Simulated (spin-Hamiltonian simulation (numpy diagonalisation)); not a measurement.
# Angular dependence of the EPR lines of tetrahedral Co²⁺

Each point is a computed resonance of high-spin Co²⁺ in a tetrahedral site at 9.4 GHz for one direction of the field in the zy plane; larger points absorb more strongly. Spin S = 3/2; g = 2.2192, 2.2328 and 2.2456 along x, y and z; D = 3010 MHz. Nuclei are left out.

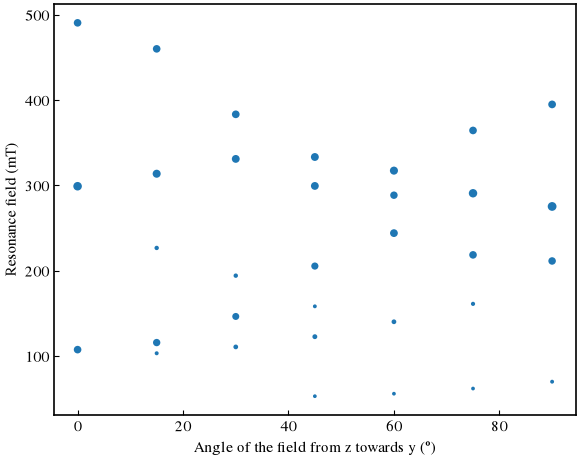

A spin of 3/2 has three allowed transitions in a strong field; where the zero-field splitting mixes the levels, further weak ones appear. With the field along z the lines run from 107.5 to 490.6 mT.
